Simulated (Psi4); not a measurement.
Run report: TiBrClF2, single-point calculation

System: TiBrClF2.
Method: TPSSh/cc-pVTZ, RKS (Psi4 1.11).

The geometry comes from this level: PBE0-D4/def2-TZVP.

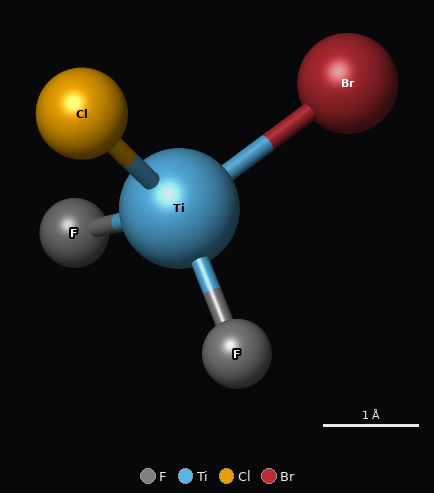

The structure as given in the input (ball-and-stick view, seen at a tilt). Sticks mark near contacts. Bond lengths as drawn: Br–Ti 2.33 Å, Cl–Ti 2.17 Å and F–Ti 1.73 Å.

Input file (calc.inp):
```
memory 1600 MB

molecule molecule1 {
  0 1
  F     -0.057300    -0.294300     1.771900
  Ti     0.065800    -0.100000     0.054100
  F      1.426000    -1.003300    -0.527100
  Cl    -1.746200    -0.827100    -0.890900
  Br     0.361500     2.151000    -0.449400
  symmetry c1
}

set {
  basis                     cc-pVTZ
  reference                 rks
  scf_type                  df
  orbital_optimizer_package ooo
}

energy("tpssh")
```

Machine: 1 thread of Intel Xeon (Sapphire Rapids), 16 GiB of memory available, shared host.

Run as:
```bash
psi4 calc.inp calc.out -n 1
```

What the program printed:
```
Psi4 1.11 release

   => Loading Basis Set <=

    Name: CC-PVTZ
    Role: ORBITAL
    Keyword: BASIS

         ---------------------------------------------------------
                                   SCF
                              RKS Reference
                        1 Threads,   1525 MiB Core
         ---------------------------------------------------------

  ==> Geometry <==

    Molecular point group: c1
    Full point group: C1

    Geometry (in Angstrom), charge = 0, multiplicity = 1:

       Center              X                  Y                   Z               Mass
    ------------   -----------------  -----------------  -----------------  -----------------
         F           -0.040408093012    -0.851685795132     1.973952065046    18.998403162730
         TI           0.082691906988    -0.657385795132     0.256152065046    47.947941980000
         F            1.442891906988    -1.560685795132    -0.325047934954    18.998403162730
         CL          -1.729308093012    -1.384485795132    -0.688847934954    34.968852682000
         BR           0.378391906988     1.593614204868    -0.247347934954    78.918337600000

  Running in c1 symmetry.

  Rotational constants: A =      0.07591  B =      0.03677  C =      0.03188 [cm^-1]
  Rotational constants: A =   2275.59374  B =   1102.45926  C =    955.83018 [MHz]
  Nuclear repulsion =  638.957028969126668

  Charge       = 0
  Multiplicity = 1
  Electrons    = 92
  Nalpha       = 46
  Nbeta        = 46

  ==> Algorithm <==

  SCF Algorithm Type is DF.
  DIIS enabled.
  MOM disabled.
  Fractional occupation disabled.
  Guess Type is SAD.
  Energy threshold   = 1.00e-06
  Density threshold  = 1.00e-06
  Integral threshold = 1.00e-12

  ==> Primary Basis <==

  Basis Set: CC-PVTZ
    Blend: CC-PVTZ
    Number of shells: 67
    Number of basis functions: 205
    Number of Cartesian functions: 242
    Spherical Harmonics?: true
    Max angular momentum: 4

  ==> DFT Potential <==

   => LibXC <=

    Version 7.1.2

   => Composite Functional: TPSSH <=

    TPSSh Hyb-GGA Exchange-Correlation Functional

    Deriv               =              1
    GGA                 =           TRUE
    Meta                =           TRUE

    Exchange Hybrid     =           TRUE
    MP2 Hybrid          =          FALSE

   => Exchange Functionals <=

    0.9000   Tao, Perdew, Staroverov & Scuseria

   => Exact (HF) Exchange <=

    0.1000               HF

   => Correlation Functionals <=

    1.0000   Tao, Perdew, Staroverov & Scuseria

   => LibXC Density Thresholds  <==

    XC_HYB_MGGA_XC_TPSSH:  1.00E-15

   => Molecular Quadrature <=

    Radial Scheme          =       TREUTLER
    Pruning Scheme         =           NONE
    Nuclear Scheme         =       TREUTLER

    Blocking Scheme        =         OCTREE
    BS radius alpha        =              1
    Pruning alpha          =              1
    Radial Points          =             75
    Spherical Points       =            302
    Total Points           =         109550
    Total Blocks           =            924
    Max Points             =            256
    Max Functions          =            205
    Weights Tolerance      =       1.00E-15

   => Loading Basis Set <=

    Name: (CC-PVTZ AUX)
    Role: JKFIT
    Keyword: DF_BASIS_SCF

  ==> Integral Setup <==

  DFHelper Memory: AOs need 0.249 GiB; user supplied 0.249 GiB.
  SCF_SUBTYPE=INCORE selected. In-core MEM_DF algorithm will be used.
  Using in-core AOs.

  ==> MemDFJK: Density-Fitted J/K Matrices <==

    J tasked:                   Yes
    K tasked:                   Yes
    wK tasked:                   No
    Memory [MiB]:               254
    Algorithm:                 Core
    Schwarz Cutoff:           1E-12
    Mask sparsity (%):       1.2612
    Fitting Condition:        1E-10

   => Auxiliary Basis Set <=

  Basis Set: (CC-PVTZ AUX)
    Blend: CC-PVTZ-JKFIT + DEF2-UNIVERSAL-JKFIT
    Number of shells: 196
    Number of basis functions: 750
    Number of Cartesian functions: 983
    Spherical Harmonics?: true
    Max angular momentum: 6

  Cached 50.0% of DFT collocation blocks in 0.601 [GiB].

  Minimum eigenvalue in the overlap matrix is 6.8606615231E-05.
  Reciprocal condition number of the overlap matrix is 1.4455164969E-05.
    Using symmetric orthogonalization.

  ==> Pre-Iterations <==

  SCF Guess: Superposition of Atomic Densities via on-the-fly atomic UHF (no occupation information).

   -------------------------
    Irrep   Nso     Nmo
   -------------------------
     A        205     205
   -------------------------
    Total     205     205
   -------------------------

  ==> Iterations <==

                           Total Energy        Delta E     RMS |[F,P]|

   @DF-RKS iter SAD: -4081.70181173766287   -4.08170e+03   0.00000e+00
   @DF-RKS iter   1: -4083.45872946472491   -4.08346e+03   6.90770e-03 ADIIS+DIIS
   @DF-RKS iter   2: -4083.45872946472491    0.00000e+00   1.47977e-02 ADIIS+DIIS
   @DF-RKS iter   3: -4083.47902262169964   -2.02932e-02   4.90199e-03 EDIIS+DIIS
   @DF-RKS iter   4: -4083.79059677317264   -3.11574e-01   2.55639e-03 EDIIS+DIIS
   @DF-RKS iter   5: -4083.89237143760556   -1.01775e-01   1.00168e-03 ADIIS+DIIS
   @DF-RKS iter   6: -4083.90634298023951   -1.39715e-02   3.68081e-04 ADIIS+DIIS
   @DF-RKS iter   7: -4083.90835591027962   -2.01293e-03   1.54317e-04 ADIIS+DIIS
   @DF-RKS iter   8: -4083.90895183732027   -5.95927e-04   2.93554e-05 DIIS
   @DF-RKS iter   9: -4083.90896724392815   -1.54066e-05   1.46945e-05 DIIS
   @DF-RKS iter  10: -4083.90897090738963   -3.66346e-06   2.61213e-06 DIIS
   @DF-RKS iter  11: -4083.90897090738963    0.00000e+00   5.83300e-06 DIIS
   @DF-RKS iter  12: -4083.90897103449061   -1.27101e-07   6.00609e-07 Converged
  Energy and wave function converged.

  ==> Post-Iterations <==

   Electrons on quadrature grid:
      Ntotal   =   91.9999295901 ; deviation = -7.041e-05

    Orbital Energies [Eh]
    ---------------------

    Doubly Occupied:

       1A   -482.585626     2A   -178.782810     3A   -101.424772
       4A    -62.299454     5A    -56.084157     6A    -56.083437
       7A    -56.083329     8A    -24.630192     9A    -24.630171
      10A    -19.894289    11A    -16.586103    12A    -16.585415
      13A    -16.585047    14A     -9.405320    15A     -8.642211
      16A     -7.149442    17A     -7.147532    18A     -7.147222
      19A     -6.457299    20A     -6.454723    21A     -6.454375
      22A     -2.583009    23A     -2.581995    24A     -2.581716
      25A     -2.579719    26A     -2.579679    27A     -2.443473
      28A     -1.573150    29A     -1.564608    30A     -1.556010
      31A     -1.159862    32A     -1.151688    33A     -0.810021
      34A     -0.763900    35A     -0.471261    36A     -0.469197
      37A     -0.450904    38A     -0.448431    39A     -0.442796
      40A     -0.424815    41A     -0.388979    42A     -0.364181
      43A     -0.356897    44A     -0.346730    45A     -0.321021
      46A     -0.316919

    Virtual:

      47A     -0.149682    48A     -0.145881    49A     -0.123712
      50A     -0.105849    51A     -0.095208    52A     -0.014407
      53A      0.025876    54A      0.028964    55A      0.031194
      56A      0.103046    57A      0.106602    58A      0.110593
      59A      0.112236    60A      0.117269    61A      0.125561
      62A      0.147203    63A      0.152458    64A      0.163874
      65A      0.214406    66A      0.265255    67A      0.277030
      68A      0.297570    69A      0.313735    70A      0.327573
      71A      0.342707    72A      0.356191    73A      0.358909
      74A      0.385758    75A      0.398397    76A      0.399788
      77A      0.407788    78A      0.463053    79A      0.468747
      80A      0.489374    81A      0.509159    82A      0.571825
      83A      0.581080    84A      0.591594    85A      0.609130
      86A      0.609477    87A      0.657873    88A      0.668742
      89A      0.693541    90A      0.781754    91A      0.795501
      92A      0.806141    93A      0.839839    94A      0.914155
      95A      0.915569    96A      0.941510    97A      0.972010
      98A      0.987677    99A      0.988304   100A      1.036401
     101A      1.142389   102A      1.185080   103A      1.220136
     104A      1.293714   105A      1.450330   106A      1.450659
     107A      1.464408   108A      1.474659   109A      1.482751
     110A      1.516147   111A      1.533691   112A      1.580177
     113A      1.608568   114A      1.684066   115A      1.708661
     116A      1.711680   117A      1.756456   118A      1.764182
     119A      1.809886   120A      1.816932   121A      1.840710
     122A      1.840956   123A      1.862986   124A      1.877960
     125A      1.878047   126A      1.897693   127A      1.907842
     128A      1.940368   129A      1.944609   130A      1.957531
     131A      2.011569   132A      2.017119   133A      2.027035
     134A      2.034683   135A      2.055711   136A      2.067014
     137A      2.089971   138A      2.110335   139A      2.128940
     140A      2.156407   141A      2.173589   142A      2.205065
     143A      2.283136   144A      2.296873   145A      2.306653
     146A      2.307176   147A      2.346907   148A      2.352403
     149A      2.397258   150A      2.413331   151A      2.435625
     152A      2.598750   153A      2.848280   154A      3.030209
     155A      3.035655   156A      3.134796   157A      3.165700
     158A      3.188181   159A      3.225518   160A      3.229597
     161A      3.328241   162A      3.401772   163A      3.430298
     164A      3.474896   165A      3.547124   166A      3.559337
     167A      3.572682   168A      3.601156   169A      3.603409
     170A      3.616995   171A      3.823253   172A      4.006013
     173A      4.686428   174A      4.691530   175A      4.712717
     176A      4.715107   177A      5.161396   178A      5.259662
     179A      5.261895   180A      6.871595   181A      6.871866
     182A      6.873899   183A      6.878874   184A      6.900665
     185A      6.910217   186A      6.917887   187A      6.922116
     188A      6.999705   189A      7.014386   190A      7.015578
     191A      7.044207   192A      7.136623   193A      7.146672
     194A      8.255186   195A      8.258729   196A      8.285923
     197A      8.298681   198A      8.588066   199A      8.632966
     200A      8.634410   201A      8.687688   202A      8.739218
     203A      8.816543   204A     11.685243   205A     11.716651

    Final Occupation by Irrep:
              A
    DOCC [    46 ]
    NA   [    46 ]
    NB   [    46 ]

  @DF-RKS Final Energy: -4083.90897103449788

   => Energetics <=

    Nuclear Repulsion Energy =            638.9570289691266680
    One-Electron Energy =               -6934.2486746006652538
    Two-Electron Energy =                2376.1167711394632533
    DFT Exchange-Correlation Energy =    -164.7340965424220940
    Empirical Dispersion Energy =           0.0000000000000000
    VV10 Nonlocal Energy =                  0.0000000000000000
    Total Energy =                      -4083.9089710344978812

Computation Completed

Properties will be evaluated at   0.000000,   0.000000,   0.000000 [a0]

Properties computed using the SCF density matrix

 Multipole Moments:

 ------------------------------------------------------------------------------------
     Multipole            Electronic (a.u.)      Nuclear  (a.u.)        Total (a.u.)
 ------------------------------------------------------------------------------------

 L = 1.  Multiply by 2.5417464519 to convert [e a0] to [Debye]
 Dipole X            :          3.2111344           -3.2369961           -0.0258617
 Dipole Y            :          7.5123103           -7.4334137            0.0788966
 Dipole Z            :         -0.2447656            0.2038825           -0.0408830
 Magnitude           :                                                    0.0925469

 ------------------------------------------------------------------------------------

	total time  =         53 seconds =       0.88 minutes

    Psi4 run time: 0:00:53.19
```

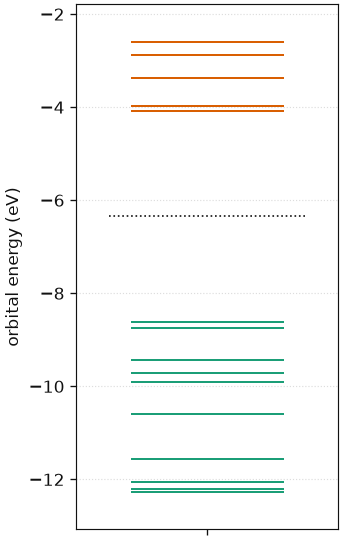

Orbital energies near the frontier; the dotted line parts filled from empty levels, and levels within 0.02 eV of each other stand side by side. Highest filled −8.62 eV, lowest empty −4.07 eV, 4.55 eV apart.

Results in brief:

- outcome: converged
- total energy: −4083.908971 hartree
- basis functions: 205
- HOMO: −8.62 eV
- LUMO: −4.07 eV
- dipole moment: 0.24 D
- wall time: 54 s
- peak memory: 1.6 GiB
